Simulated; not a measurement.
# Structure: 1T-HgBrI bilayer, like faces together

1T-HgBrI bilayer, like faces together; a = 4.192 Å in the plane. Cell and atoms were relaxed with PBE with D3(BJ) dispersion.

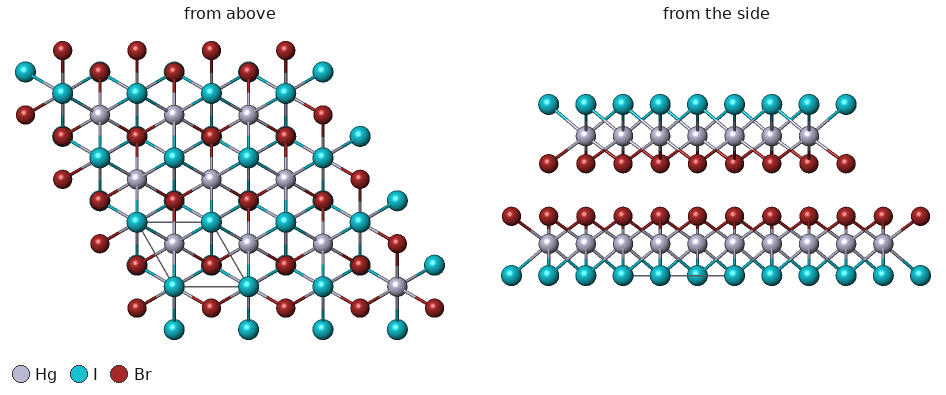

Two layers lie on one another. The gap between them, from the highest nuclei of one to the lowest of the next, measures 2.97 Å, and no bonds cross it. The closest atoms on its two sides are 3.83 Å apart. Each Hg has three I and three Br neighbours, 2.87–3.01 Å away, at the corners of an octahedron. Seen from above, the upper and lower neighbours of Hg show at different places, turned by about 60°, which tells the octahedron from a prism.

Measured cost: 4.6 min on 4 threads of Intel Xeon Platinum 8375C at 2.90GHz (Ice Lake), shared host (cell relaxation, PBE-D3(BJ), HgIBr, 6 atoms, k-mesh 12×12×1, cutoff 420 eV).
